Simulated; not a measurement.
# Sc3BP2: from a guess to a relaxed structure, part 2 of 4

Where does this trial cell of Sc3BP2 go when cell and atoms are let free?

DFT PBE, scalar-relativistic, plane waves, PAW.

## Step 3: Rough relaxation on the coarse mesh

Input file input.yaml:

```yaml
crystal:
  lattice:
    - [4.11725004, 0.0, 0.0]
    - [0.0, 4.11725004, 0.0]
    - [0.0, 0.0, 6.75049075]
  atoms:
    - { symbol: Sc, position: [0.0, 0.0, 0.0] }
    - { symbol: Sc, position: [0.0, 0.0, 0.5] }
    - { symbol: Sc, position: [0.5, 0.5, 0.0] }
    - { symbol: B, position: [0.5, 0.5, 0.5] }
    - { symbol: P, position: [0.0, 0.5, 0.5] }
    - { symbol: P, position: [0.5, 0.0, 0.5] }
basis:
  ecutwfc: 420
kpoints:
  mp_grid: { grid: [4, 4, 4] }
hamiltonian:
  xc: pbe
scf:
  occupations: { method: gaussian, width: 0.1 }
  lower_state_search: "off"
output:
  forces: true
  stress: true
  eigenvalues: true
relax:
  adjacent_minimum: "off"
  f_tol: 0.04
  max_steps: 70
  cell: { stress_tol: 0.4 }
```

Launch:

```
$ dft run input.yaml --threads 1 --pin off --max-ram 2560MiB --backend cpu --events-out ev --progress --plain --runs-dir out
```

Log:

```text
Warning: RAYON_NUM_THREADS=1 ignored (pool sized by the plan → 1); use --threads N
Engine: dft, x86_64-unknown-linux-gnu
Pseudopotentials: kind: paw
Pseudopotential: Sc, paw, valence charge 11, recommended cutoff 420 eV (normal), Sc.paw
Pseudopotential: B, paw, valence charge 3, recommended cutoff 420 eV (normal), B.paw
Pseudopotential: P, paw, valence charge 5, recommended cutoff 420 eV (normal), P.paw
Functional definition: PBE
  parameter kappa = 0.804
  parameter beta = 0.06672455060314922
  exchange = pbe_x(kappa = kappa, mu = beta*pi^2/3)
  correlation = pbe_c(beta = beta)
Crystal: 6 atoms, lattice volume = 114.433 Å³
Basis set: ecut = 420 eV, 2255 PW (Γ), exchange–correlation on 60×60×96 points (8 copies of the dense FFT grid, shifted against one another)
Bands: 29, of which v1, the nominal top of the filled ones, is band 23 counted from 1 (22 counted from 0)
Symmetry: 16 space group operations
Space group: P4/mmm (ITA 123), of the structure as read, at distance tolerance 4.9e-5 Å
k-points: 18 of 64
Non-local potential: Sc, projectors of the file, l = 0: 3, l = 1: 2, l = 2: 3, l = 3: 1
Non-local potential: B, projectors of the file, l = 0: 2, l = 1: 2, l = 2: 1
Non-local potential: P, projectors of the file, l = 0: 2, l = 1: 2, l = 2: 2
PAW form: soft (Blöchl's): semilocal exchange-correlation on the pseudo side does not see the compensation charge
PAW one-centre angular grid: Sc, 590 points (default); XC on 64 Gauss nodes
PAW one-centre angular grid: B, 110 points (default); XC on 64 Gauss nodes
PAW one-centre angular grid: P, 110 points (default); XC on 64 Gauss nodes
Initial density: superposition of atomic densities (neutral atoms: chi_scale 0, normalization atom), corrected by the library's trained network
Initial wavefunctions: pseudopotential atomic-orbital guess
Functional: x = pbe(κ = 0.804, μ = 0.2195149727645171), c = pbe(β = 0.06672455060314922)
SCF iter   1: F=—  HF=-8064.508820 eV  |F-HF|=—  |Δ(HF+E_count)|=         —  Δρ=8.39e-3  dr2=5.11e-2  ethr=1.77e-3  ⟨swp⟩=7.0  Hψ=2582  notcnv=0
preconditioner: auto → Kerker (q_TF=auto, 2.344 Å⁻¹)  [metal: Δε(μ)=0.072 eV  Ē_g=5.225 eV  σ=0.100 eV  W_gap=0.37  n_scr=20 (ndim 8)  ℏωp=16.3 eV  f_vac=0.000  D(μ)=7.08/eV (n_scr^D=66)]
SCF iter   2: F=—  HF=-8064.501157 eV  |F-HF|=—  |Δ(HF+E_count)|=   7.66e-3  Δρ=4.57e-3  dr2=1.50e-2  ethr=1.11e-4  ⟨swp⟩=2.1  Hψ=795  notcnv=0  defer=3
SCF iter   3: F=—  HF=-8064.501472 eV  |F-HF|=—  |Δ(HF+E_count)|=   3.15e-4  Δρ=9.11e-4  dr2=1.01e-3  ethr=3.26e-5  ⟨swp⟩=2.0  Hψ=871  notcnv=0  defer=3
SCF iter   4: F=—  HF=-8064.501650 eV  |F-HF|=—  |Δ(HF+E_count)|=   1.78e-4  Δρ=3.31e-4  dr2=1.21e-4  ethr=2.20e-6  ⟨swp⟩=2.0  Hψ=599  notcnv=0  defer=3
SCF iter   5: F=—  HF=-8064.501694 eV  |F-HF|=—  |Δ(HF+E_count)|=   4.45e-5  Δρ=9.45e-5  dr2=1.64e-5  ethr=2.64e-7  ⟨swp⟩=2.7  Hψ=820  notcnv=0  defer=3
SCF iter   6: F=—  HF=-8064.501569 eV  |F-HF|=—  |Δ(HF+E_count)|=   1.25e-4  Δρ=3.20e-5  dr2=1.31e-6  ethr=3.56e-8  ⟨swp⟩=2.4  Hψ=670  notcnv=0  defer=3
SCF iter   7: F=—  HF=-8064.501570 eV  |F-HF|=—  |Δ(HF+E_count)|=   2.14e-7  Δρ=7.91e-6  dr2=1.20e-7  ethr=2.86e-9  ⟨swp⟩=2.4  Hψ=782  notcnv=0  defer=3
SCF iter   8: F=-8064.501570 eV  HF=-8064.501570 eV  |F-HF|=1.60e-9  |Δ(HF+E_count)|=   4.31e-9  Δρ=2.02e-6  dr2=6.94e-9  ethr=2.17e-10  ⟨swp⟩=9.2  Hψ=2111  notcnv=0
SCF 1 converged in 8 iterations: F = -8064.501570 eV  dr2 = 6.94e-9
relax step   1: F+E_penalty+E_count = -8064.50156965 eV  Δ(F+E_penalty+E_count) = +0.000e0 eV  max|allowed force component| = 1.683e-28 eV/Å  Δτ_max = 0.0000 Å  P = +28.175 GPa  Ω = 114.433 Å³  (8 SCF iters, dr2 threshold 1.00e-7 eV, accepted)
Crystal: 6 atoms, lattice volume = 124.071 Å³
Basis set: ecut = 420 eV, 2431 PW (Γ), exchange–correlation on 60×60×96 points (8 copies of the dense FFT grid, shifted against one another)
Initial density: handed on by an earlier stage of this run
Initial wavefunctions: those handed on with the density
SCF iter   1: F=—  HF=-8067.371211 eV  |F-HF|=—  |Δ(HF+E_count)|=         —  Δρ=1.87e-2  dr2=1.80e0  ethr=3.10e-3  ⟨swp⟩=9.6  Hψ=2494  notcnv=0
preconditioner: auto → Kerker (q_TF=auto, 2.312 Å⁻¹)  [metal: Δε(μ)=0.026 eV  Ē_g=4.998 eV  σ=0.100 eV  W_gap=0.15  n_scr=28 (ndim 8)  ℏωp=15.6 eV  f_vac=0.000  D(μ)=10.38/eV (n_scr^D=124)]
SCF iter   2: F=—  HF=-8067.241367 eV  |F-HF|=—  |Δ(HF+E_count)|=   1.30e-1  Δρ=8.34e-3  dr2=3.66e-1  ethr=3.10e-3  ⟨swp⟩=1.9  Hψ=709  notcnv=0  defer=5
SCF iter   3: F=—  HF=-8067.199762 eV  |F-HF|=—  |Δ(HF+E_count)|=   4.16e-2  Δρ=2.39e-3  dr2=7.76e-3  ethr=7.95e-4  ⟨swp⟩=2.0  Hψ=619  notcnv=0  defer=9
SCF iter   4: F=—  HF=-8067.198407 eV  |F-HF|=—  |Δ(HF+E_count)|=   1.36e-3  Δρ=7.20e-4  dr2=1.14e-3  ethr=1.69e-5  ⟨swp⟩=2.2  Hψ=701  notcnv=0  defer=9
SCF iter   5: F=—  HF=-8067.198320 eV  |F-HF|=—  |Δ(HF+E_count)|=   8.72e-5  Δρ=2.42e-4  dr2=9.19e-5  ethr=2.48e-6  ⟨swp⟩=2.0  Hψ=623  notcnv=0  defer=9
SCF iter   6: F=—  HF=-8067.198164 eV  |F-HF|=—  |Δ(HF+E_count)|=   1.55e-4  Δρ=7.49e-5  dr2=7.07e-6  ethr=2.00e-7  ⟨swp⟩=2.4  Hψ=709  notcnv=0  defer=10
SCF iter   7: F=—  HF=-8067.198166 eV  |F-HF|=—  |Δ(HF+E_count)|=   1.43e-6  Δρ=2.35e-5  dr2=1.29e-6  ethr=1.30e-9  ⟨swp⟩=9.7  Hψ=2484  notcnv=0
SCF iter   8: F=-8067.198166 eV  HF=-8067.198166 eV  |F-HF|=1.36e-8  |Δ(HF+E_count)|=   2.62e-8  Δρ=5.21e-6  dr2=4.83e-8  ethr=1.30e-9  ⟨swp⟩=5.9  Hψ=1922  notcnv=0
the search or the solves at the SCF's close seem to have found levels that the self-consistency loop had missed (the run counts 2). By its estimate they hold under 1e-12 electrons; where the run keeps them, the occupations were computed again with them
SCF 2 converged in 8 iterations: F = -8067.198166 eV  dr2 = 4.83e-8
relax step   2: F+E_penalty+E_count = -8067.19816584 eV  Δ(F+E_penalty+E_count) = -2.697e0 eV  max|allowed force component| = 6.337e-29 eV/Å  Δτ_max = 0.0000 Å  P = +16.941 GPa  Ω = 124.071 Å³  energy of the carried Pulay correction = -2.612e-3 eV  (8 SCF iters, dr2 threshold 6.00e-7 eV, accepted)
Crystal: 6 atoms, lattice volume = 131.614 Å³
Basis set: ecut = 420 eV, 2557 PW (Γ), exchange–correlation on 60×60×96 points (8 copies of the dense FFT grid, shifted against one another)
iter 1 solved again at ethr=2.82e-3 eV; its pass at ethr=3.10e-3 eV (dr2=1.29e0 eV) is discarded
SCF iter   1: F=—  HF=-8069.145257 eV  |F-HF|=—  |Δ(HF+E_count)|=         —  Δρ=1.50e-2  dr2=1.30e0  ethr=2.82e-3  ⟨swp⟩=1.0  Hψ=3283  notcnv=0
preconditioner: auto → Kerker (q_TF=auto, 2.290 Å⁻¹)  [metal: Δε(μ)=0.028 eV  Ē_g=4.746 eV  σ=0.100 eV  W_gap=0.15  n_scr=28 (ndim 8)  ℏωp=15.2 eV  f_vac=0.000  D(μ)=9.39/eV (n_scr^D=106)]
SCF iter   2: F=—  HF=-8069.030169 eV  |F-HF|=—  |Δ(HF+E_count)|=   1.15e-1  Δρ=5.06e-3  dr2=1.32e-1  ethr=2.82e-3  ⟨swp⟩=2.1  Hψ=598  notcnv=0
SCF iter   3: F=—  HF=-8069.015418 eV  |F-HF|=—  |Δ(HF+E_count)|=   1.48e-2  Δρ=2.92e-3  dr2=1.57e-2  ethr=2.88e-4  ⟨swp⟩=1.9  Hψ=643  notcnv=0
SCF iter   4: F=—  HF=-8069.013246 eV  |F-HF|=—  |Δ(HF+E_count)|=   2.17e-3  Δρ=1.05e-3  dr2=6.91e-3  ethr=3.41e-5  ⟨swp⟩=2.1  Hψ=691  notcnv=0
SCF iter   5: F=—  HF=-8069.012712 eV  |F-HF|=—  |Δ(HF+E_count)|=   5.34e-4  Δρ=2.69e-4  dr2=2.00e-4  ethr=1.50e-5  ⟨swp⟩=1.3  Hψ=538  notcnv=0
SCF iter   6: F=—  HF=-8069.012844 eV  |F-HF|=—  |Δ(HF+E_count)|=   1.32e-4  Δρ=8.77e-5  dr2=1.99e-5  ethr=4.34e-7  ⟨swp⟩=2.0  Hψ=658  notcnv=0  defer=1
SCF iter   7: F=-8069.012844 eV  HF=-8069.012844 eV  |F-HF|=2.05e-7  |Δ(HF+E_count)|=   5.09e-7  Δρ=2.33e-5  dr2=4.74e-7  ethr=1.30e-9  ⟨swp⟩=7.8  Hψ=2606  notcnv=0
the search or the solves at the SCF's close seem to have found levels that the self-consistency loop had missed (the run counts 2). By its estimate they hold under 1e-12 electrons; where the run keeps them, the occupations were computed again with them
SCF 3 converged in 7 iterations: F = -8069.012844 eV  dr2 = 4.74e-7
relax step   3: F+E_penalty+E_count = -8069.01284403 eV  Δ(F+E_penalty+E_count) = -1.815e0 eV  max|allowed force component| = 4.391e-29 eV/Å  Δτ_max = 0.0000 Å  P = +7.828 GPa  Ω = 131.614 Å³  energy of the carried Pulay correction = -4.463e-3 eV  (7 SCF iters, dr2 threshold 6.00e-7 eV, accepted)
[... from here on, the SCF cycles and remarks between the steps are left out ...]
relax step   4: F+E_penalty+E_count = -8070.11093216 eV  Δ(F+E_penalty+E_count) = -1.098e0 eV  max|allowed force component| = 2.630e-30 eV/Å  Δτ_max = 0.0000 Å  P = +2.292 GPa  Ω = 133.490 Å³  energy of the carried Pulay correction = -4.804e-3 eV  (7 SCF iters, dr2 threshold 6.00e-7 eV, accepted)
relax step   5: F+E_penalty+E_count = -8070.76350396 eV  Δ(F+E_penalty+E_count) = -6.526e-1 eV  max|allowed force component| = 2.539e-30 eV/Å  Δτ_max = 0.0000 Å  P = +0.162 GPa  Ω = 130.874 Å³  energy of the carried Pulay correction = -4.044e-3 eV  (8 SCF iters, dr2 threshold 6.00e-7 eV, accepted)
relax step   6: F+E_penalty+E_count = -8071.26730223 eV  Δ(F+E_penalty+E_count) = -5.038e-1 eV  max|allowed force component| = 1.050e-29 eV/Å  Δτ_max = 0.0000 Å  P = -0.524 GPa  Ω = 126.484 Å³  energy of the carried Pulay correction = -2.821e-3 eV  (8 SCF iters, dr2 threshold 6.00e-7 eV, accepted)
relax step   7: F+E_penalty+E_count = -8071.64868314 eV  Δ(F+E_penalty+E_count) = -3.814e-1 eV  max|allowed force component| = 5.423e-30 eV/Å  Δτ_max = 0.0000 Å  P = -0.470 GPa  Ω = 121.431 Å³  energy of the carried Pulay correction = -1.373e-3 eV  (8 SCF iters, dr2 threshold 6.00e-7 eV, accepted)
relax step   8: F+E_penalty+E_count = -8071.72471633 eV  Δ(F+E_penalty+E_count) = -7.603e-2 eV  max|allowed force component| = 5.182e-30 eV/Å  Δτ_max = 0.0000 Å  P = +0.955 GPa  Ω = 115.836 Å³  energy of the carried Pulay correction = +2.810e-4 eV  (8 SCF iters, dr2 threshold 6.00e-7 eV, accepted)
relax step   9: F+E_penalty+E_count = -8071.74557001 eV  Δ(F+E_penalty+E_count) = -2.085e-2 eV  max|allowed force component| = 3.905e-29 eV/Å  Δτ_max = 0.0000 Å  P = -0.093 GPa  Ω = 118.384 Å³  energy of the carried Pulay correction = -4.646e-4 eV  (7 SCF iters, dr2 threshold 6.00e-7 eV, accepted)
relax step  10: F+E_penalty+E_count = -8071.80778310 eV  Δ(F+E_penalty+E_count) = -6.221e-2 eV  max|allowed force component| = 6.311e-29 eV/Å  Δτ_max = 0.0000 Å  P = +0.597 GPa  Ω = 118.384 Å³  stress off target by 8.94e-1 GPa  SCF on the basis re-selected at this cell (its energy is not comparable with the rows above)  (6 SCF iters)
relax step  11: F+E_penalty+E_count = -8071.80934964 eV  Δ(F+E_penalty+E_count) = -1.567e-3 eV  max|allowed force component| = 3.135e-30 eV/Å  Δτ_max = 0.0000 Å  P = -0.342 GPa  Ω = 119.995 Å³  energy of the carried Pulay correction = -4.108e-4 eV  (6 SCF iters, dr2 threshold 6.00e-7 eV, accepted)
relax step  12: F+E_penalty+E_count = -8071.81040404 eV  Δ(F+E_penalty+E_count) = -1.054e-3 eV  max|allowed force component| = 1.315e-29 eV/Å  Δτ_max = 0.0000 Å  P = -0.007 GPa  Ω = 119.396 Å³  energy of the carried Pulay correction = -2.545e-4 eV  (6 SCF iters, dr2 threshold 5.92e-7 eV, accepted)
iter 1 solved again at ethr=7.99e-7 eV; its pass at ethr=3.10e-3 eV (dr2=3.68e-4 eV) is discarded
SCF iter   1: F=—  HF=-8071.810706 eV  |F-HF|=—  |Δ(HF+E_count)|=         —  Δρ=1.40e-5  dr2=2.41e-8  ethr=7.99e-7  ⟨swp⟩=3.6  Hψ=3846  notcnv=0
eigensolver tolerance schedule: the retry pair's looser diagonalisation over-reported the residual by 15272.11 of it (diagonalisation noise at an unbounded share of the residual, at the tolerance the schedule requests for it); recorded, not acted on — ethr = c·dr2/N_el stays at c = 1.0e-1
preconditioner: auto → Kerker (q_TF=auto, 2.327 Å⁻¹)  [metal: Δε(μ)=0.047 eV  Ē_g=4.876 eV  σ=0.100 eV  W_gap=0.25  n_scr=26 (ndim 8)  ℏωp=15.9 eV  f_vac=0.000  D(μ)=7.24/eV (n_scr^D=80)]
SCF iter   2: F=—  HF=-8071.810620 eV  |F-HF|=—  |Δ(HF+E_count)|=   8.56e-5  Δρ=7.33e-6  dr2=6.57e-9  ethr=5.23e-11  ⟨swp⟩=4.1  Hψ=1185  notcnv=0
iter 3 did not close the SCF: its close was put off for the readings that it lacked (scf_convergence_deferred on its scf_iter line)
SCF iter   3: F=-8071.810621 eV  HF=-8071.810621 eV  |F-HF|=1.33e-9  |Δ(HF+E_count)|=   1.34e-7  Δρ=1.13e-6  dr2=6.79e-10  ethr=1.43e-11  ⟨swp⟩=2.0  Hψ=922  notcnv=0
iter 4 did not close the SCF: its close was put off for the readings that it lacked (scf_convergence_deferred on its scf_iter line)
SCF iter   4: F=-8071.810621 eV  HF=-8071.810621 eV  |F-HF|=1.82e-12  |Δ(HF+E_count)|=   1.68e-9  Δρ=2.52e-7  dr2=5.58e-11  ethr=1.48e-12  ⟨swp⟩=2.0  Hψ=600  notcnv=0
iter 5 did not close the SCF: its close was put off for the readings that it lacked (scf_convergence_deferred on its scf_iter line)
SCF iter   5: F=-8071.810621 eV  HF=-8071.810621 eV  |F-HF|=9.09e-13  |Δ(HF+E_count)|=  1.18e-11  Δρ=9.65e-8  dr2=1.27e-11  ethr=1.00e-12  ⟨swp⟩=1.1  Hψ=523  notcnv=0
iter 6 did not close the SCF: its close was put off for the readings that it lacked (scf_convergence_deferred on its scf_iter line)
SCF iter   6: F=-8071.810621 eV  HF=-8071.810621 eV  |F-HF|=9.09e-13  |Δ(HF+E_count)|=  3.64e-12  Δρ=1.72e-8  dr2=3.46e-13  ethr=1.00e-12  ⟨swp⟩=1.1  Hψ=523  notcnv=0
SCF iter   7: F=-8071.810621 eV  HF=-8071.810621 eV  |F-HF|=1.82e-12  |Δ(HF+E_count)|=  1.82e-12  Δρ=6.21e-9  dr2=5.21e-14  ethr=1.00e-12  ⟨swp⟩=3.1  Hψ=1485  notcnv=0
SCF 13 converged in 7 iterations: F = -8071.810621 eV  dr2 = 5.21e-14
relax step  13: F+E_penalty+E_count = -8071.81062051 eV  Δ(F+E_penalty+E_count) = -2.165e-4 eV  max|allowed force component| = 7.416e-31 eV/Å  Δτ_max = 0.0000 Å  P = -0.008 GPa  Ω = 119.396 Å³  stress off target by 9.40e-3 GPa  SCF on the basis re-selected at this cell (its energy is not comparable with the rows above)  (7 SCF iters)
basis re-selected at this cell: Δ(F+E_penalty+E_count) = -2.165e-4 eV, ΔP = -0.001 GPa vs the last step (what re-selecting the basis moved, of the pressure what is left beyond the Pulay correction that the steps carried, after the strain that the cell walked since its last selection, with what the two solves' SCF thresholds leave and, on support functions, any second-order correction that the steps lacked; it is no measure of the basis error at this ecutwfc). This SCF's stress stands 9.40e-3 GPa from its target on what of the cell is left free (relax.cell.stress_tol is 4.00e-1 GPa) and its largest allowed force component is 7.42e-31 eV/Å (relax.f_tol is 4.00e-2 eV/Å): within both
SCF converged after 7 iterations
Free energy (F): -8071.810621 eV
Harris-Foulkes:  -8071.810621 eV  (|F-HF|=1.82e-12)
Internal energy: -8071.774423 eV  (E = F + TS)
E sigma→0 (E₀):  -8071.792522 eV
Entropy (-TS):   -0.036197 eV (-6.033 meV/atom)
Fermi energy:    8.667528 eV
--- Per-component energies (eV) ---
  E_band       = -488.436952
  E_kinetic    = 967.208755
  E_local      = -3023.608261  (includes V_loc(G=0)·N_el)
  E_nonlocal   = 336.600886
  E_hartree    = 1072.904207
  E_xc         = -465.645119
  E_vxc        = -544.123356  (∫ρ·V_xc dr)
  E_paw        = -4086.373127  (= ΣΔE_a)
  E_vpaw       = -370.323424  (= ΣTr[D̂ρ^β])
  E_aug_tail   = 0.000035  (compensation charges beyond the density's cutoff)
  E_ewald      = -2872.861799
  E_smearing   = -0.036197  (= −TS)
  E_closure    = -0.000000  (closes the sum)
  Σ components = -8071.810621   (vs F -8071.810621, Δ=0.00e0)
--- Forces (eV/Å), atoms counted from 1 ---
  atom   1  Sc     0.00000000     0.00000000     0.00000000
  atom   2  Sc     0.00000000    -0.00000000     0.00000000
  atom   3  Sc     0.00000000     0.00000000     0.00000000
  atom   4  B     -0.00000000     0.00000000     0.00000000
  atom   5  P      0.00000000     0.00000000     0.00000000
  atom   6  P      0.00000000     0.00000000     0.00000000
  max |Σ_I F_I| component: 5.36e-31 eV/Å
--- Stress (GPa, compression-positive) ---
       -0.009396       0.000000       0.000000
        0.000000      -0.009396      -0.000000
        0.000000      -0.000000      -0.005281
  P = ⅓ Tr σ = -0.0080 GPa (-0.080 kbar)
--- Band table (eV; the first three rows and the last of 18) ---
  k-point 0: bands = ["-41.4062", "-41.2130", "-39.4789", "-20.4733", "-20.1345", "-20.1345", "-19.8672", "-19.8672", "-19.8092", "-18.2404", "-18.2404", "-17.8450", "-2.8518", "-0.6355", "4.4191", "4.4191", "4.5639", "5.5321", "6.8220", "7.7938", "7.7938", "7.9430", "8.0488", "8.2886", "8.2886", "8.3091", "8.7119", "10.2170", "10.2170"]
  k-point 1: bands = ["-41.4062", "-41.2023", "-39.4949", "-20.2388", "-20.1341", "-20.1341", "-19.8609", "-19.8609", "-19.8102", "-18.2496", "-18.2496", "-18.1330", "-2.7511", "-0.5875", "4.2769", "4.3481", "4.3481", "4.8623", "6.8539", "7.9863", "7.9863", "8.0524", "8.4614", "8.4614", "8.4949", "8.6334", "10.0122", "10.1636", "10.2614"]
  k-point 2: bands = ["-41.4062", "-41.1914", "-39.5110", "-20.1336", "-20.1336", "-19.9182", "-19.8545", "-19.8545", "-19.8103", "-18.5070", "-18.2589", "-18.2589", "-2.6433", "-0.5376", "3.5951", "4.2825", "4.2825", "5.2819", "6.2871", "7.6482", "7.9882", "7.9882", "8.7666", "9.1301", "9.1301", "9.8766", "10.0064", "10.6652", "10.6652"]
  k-point 17: bands = ["-41.4058", "-41.1916", "-39.5106", "-20.1391", "-20.1391", "-19.9166", "-19.8524", "-19.8524", "-19.8110", "-18.5063", "-18.2715", "-18.2715", "-1.1359", "-1.1359", "1.1726", "4.4985", "5.4287", "5.4287", "6.2538", "6.5862", "7.7623", "8.6604", "9.3349", "9.4667", "9.4667", "9.9261", "9.9261", "10.2231", "10.2289"]
--- Relaxed structure (11 steps of the walk, 11 accepted, 2 SCFs on fresh bases) ---
  F+E_penalty+E_count = -8071.81062051 eV   max|allowed force component| = 7.416e-31 eV/Å   (the final SCF, on the basis selected at the relaxed cell)
  cell:  # Å, volume = 119.3960 Å³
    - [4.930040030203276, 6.380055925689094e-34, 2.1182015558600434e-33]
    - [6.380055925689094e-34, 4.930040030203276, -3.368669528763841e-34]
    - [4.008515044859977e-33, -5.523145855316373e-34, 4.9123458024542925]
  atoms:
    - { symbol: Sc, position: [-6.194496146454196e-34, -7.706619593256711e-34, -1.1452371637125738e-34] }
    - { symbol: Sc, position: [3.904177222249052e-34, 1.2532296632477415e-33, 0.5] }
    - { symbol: Sc, position: [0.5, 0.5, 1.0948309867367705e-34] }
    - { symbol: B, position: [0.5, 0.5, 0.5] }
    - { symbol: P, position: [-8.848219763089464e-35, 0.5, 0.5] }
    - { symbol: P, position: [0.5, -1.004598822965064e-33, 0.5] }
```

Wall time 79 s (1 thread of Intel Xeon at 2.70GHz, shared host); peak memory 0.43 GiB.

The steps of the relaxation:

```csv
step,E - E(step 1) (eV/cell),largest force component (eV/Å),pressure (GPa),volume (Å³)
1,0.0000,0.0000,28.17,114.43
2,-2.6966,0.0000,16.94,124.07
3,-4.5113,0.0000,7.83,131.61
4,-5.6094,0.0000,2.29,133.49
5,-6.2619,0.0000,0.16,130.87
6,-6.7657,0.0000,-0.52,126.48
7,-7.1471,0.0000,-0.47,121.43
8,-7.2231,0.0000,0.96,115.84
9,-7.2440,0.0000,-0.09,118.38
10,-7.3062,0.0000,0.60,118.38
11,-7.3078,0.0000,-0.34,119.99
12,-7.3088,0.0000,-0.01,119.40
13,-7.3091,0.0000,-0.01,119.40
```

Step 1 is the start. Steps 10, 13 each repeat the geometry before them on a plane-wave basis chosen anew, so the energy can jump there without any move.

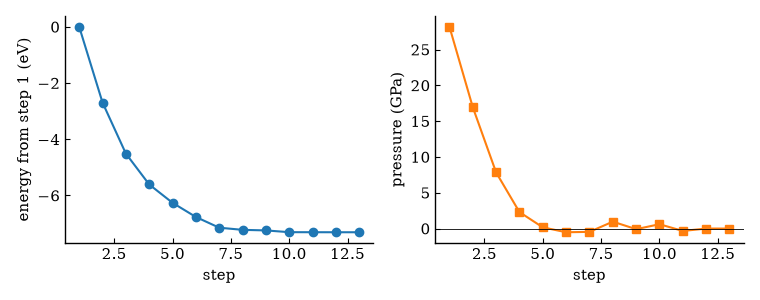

Energy and pressure along the relaxation.

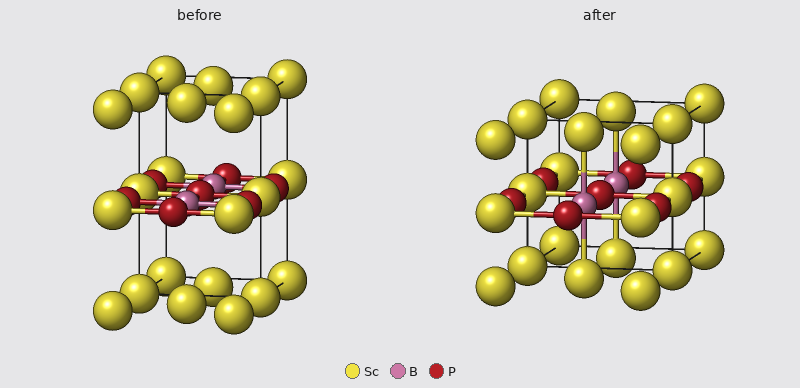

The structure before (left) and after (right) the relaxation, drawn at the same scale.

|  | before | after | change |
| --- | --- | --- | --- |
| a (Å) | 4.117 | 4.930 | +19.7 % |
| b (Å) | 4.117 | 4.930 | +19.7 % |
| c (Å) | 6.750 | 4.912 | -27.2 % |
| volume (Å³/atom) | 19.07 | 19.90 | +4.3 % |
| shortest distance (Å) | 2.059 | 2.456 | +19.3 % |
| space group (0.01 Å) | P4/mmm | P4/mmm | same |

The run keeps the 16 symmetry operations of the start, so it could not have lowered the symmetry.

(Continued in part 3 of 4.)
